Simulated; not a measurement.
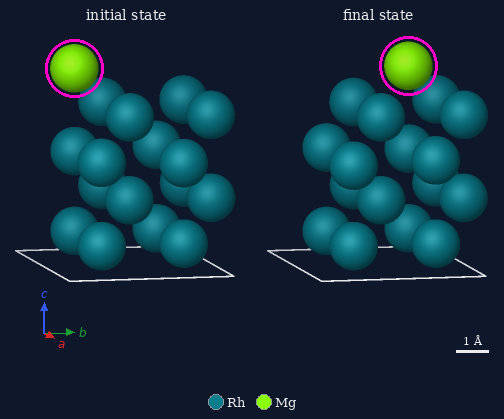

The two relaxed end points of a path for Mg on Rh(110) (17 atoms in the cell). A spheres-only model of the simulation cell, with the vacuum cut short (origin moved), seen slightly off an axis. The moving atom is ringed, with any periodic copies.

The calculation used DFT PBE-D3(BJ), scalar-relativistic, plane waves, PAW.

Input file:
```yaml
crystal:
  lattice:
    - [7.6, 0.0, 0.0]
    - [0.0, 5.374012, 0.0]
    - [0.0, 0.0, 17.030509]
  atoms:
    - { symbol: Rh, position: [0.25, 0.25, 0.0587182] }
    - { symbol: Rh, position: [0.75, 0.25, 0.0587182] }
    - { symbol: Rh, position: [0.25, 0.75, 0.0587182] }
    - { symbol: Rh, position: [0.75, 0.75, 0.0587182] }
    - { symbol: Rh, position: [0.00022135, 0.00127449, 0.12856616] }
    - { symbol: Rh, position: [0.4997071, 0.00125647, 0.12864659] }
    - { symbol: Rh, position: [0.00014756, 0.49879836, 0.12864449] }
    - { symbol: Rh, position: [0.4997708, 0.49880971, 0.12848101] }
    - { symbol: Rh, position: [0.24984946, 0.24975338, 0.21079921] }
    - { symbol: Rh, position: [0.74984749, 0.24997894, 0.21629468] }
    - { symbol: Rh, position: [0.24988751, 0.75011246, 0.2161002] }
    - { symbol: Rh, position: [0.74985509, 0.75007409, 0.20942534] }
    - { symbol: Rh, position: [0.00255242, 0.00275374, 0.28531277] }
    - { symbol: Rh, position: [0.49713555, 0.00279243, 0.28533068] }
    - { symbol: Rh, position: [0.00289192, 0.49705162, 0.2853326] }
    - { symbol: Rh, position: [0.49686218, 0.49700279, 0.28520217] }
    - { symbol: Mg, position: [0.74970482, 0.74785432, 0.36580385] }
basis:
  ecutwfc: 420.0
kpoints:
  mp_grid: { grid: [2, 3, 1] }
hamiltonian:
  xc: pbe
  dispersion: d3bj
scf:
  occupations: { method: fermi_dirac, width: 0.05 }
  lower_state_search: "off"
neb:
  images: 5
  f_tol: 0.03
  initial_path: linear
  max_iterations: 32
  constraints: [{ sites: [0, 1, 2, 3] }]
  final_atoms:
    - { symbol: Rh, position: [0.25, 0.25, 0.0587182] }
    - { symbol: Rh, position: [0.75, 0.25, 0.0587182] }
    - { symbol: Rh, position: [0.25, 0.75, 0.0587182] }
    - { symbol: Rh, position: [0.75, 0.75, 0.0587182] }
    - { symbol: Rh, position: [0.00014756, -0.00120168, 0.12864449] }
    - { symbol: Rh, position: [0.4997708, -0.00119033, 0.12848101] }
    - { symbol: Rh, position: [0.00022135, 0.50127445, 0.12856616] }
    - { symbol: Rh, position: [0.4997071, 0.50125643, 0.12864659] }
    - { symbol: Rh, position: [0.24988751, 0.25011242, 0.2161002] }
    - { symbol: Rh, position: [0.74985509, 0.25007405, 0.20942534] }
    - { symbol: Rh, position: [0.24984946, 0.74975334, 0.21079921] }
    - { symbol: Rh, position: [0.74984749, 0.7499789, 0.21629468] }
    - { symbol: Rh, position: [0.00289192, -0.00294842, 0.2853326] }
    - { symbol: Rh, position: [0.49686218, -0.00299725, 0.28520217] }
    - { symbol: Rh, position: [0.00255242, 0.5027537, 0.28531277] }
    - { symbol: Rh, position: [0.49713555, 0.50279239, 0.28533068] }
    - { symbol: Mg, position: [0.74970482, 1.24785428, 0.36580385] }
  order_check: true
```

Run as
```bash
dft run input.yaml --threads 4 --pin off --max-ram 10240MiB --backend cpu --events-out ev --progress --plain --runs-dir out
```

> Predict the minimum-energy path and its barrier.

The two ends have the same energy, and the highest point, image 3, lies 0.256 eV above the start. The adsorbate starts on a hollow site and hops by a lattice vector of the surface; other mechanisms, such as exchange with a surface atom, weren't searched. The Mg atom travels furthest, 2.69 Å from end to end, on a straight line. At the highest image its nearest neighbour (Rh) is 2.51 Å away, against 2.66 Å at the start, and the surrounding atoms stand up to 0.13 Å off the mean of their end positions. The band converged in 5 iterations. The largest component of the band force went from 1.3 to 0.022 eV/Å. The climbing image converged on the top of the path. A check of its curvatures found one unstable direction (−0.64 eV/Å²), as a transition state must have.

Energies of the converged images:

| image | path (Å) | E (eV) |
| --- | --- | --- |
| 0 | 0.00 | 0.000 |
| 1 | 0.47 | 0.061 |
| 2 | 0.94 | 0.192 |
| 3 | 1.41 | 0.256 |
| 4 | 1.87 | 0.193 |
| 5 | 2.33 | 0.065 |
| 6 | 2.79 | 0.000 |

The geometry at the top of the path:

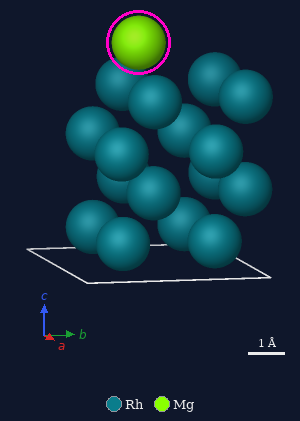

Limits of the set-up: the k-point mesh may be coarse for a cell with partly filled bands; the periodic images lie only 5.4 Å apart, so the values are limited by the cell's size.

The run took 9.9 min on 4 threads of AMD EPYC 7B13 (Zen 3), on a shared host, peak memory 4.6 GiB.
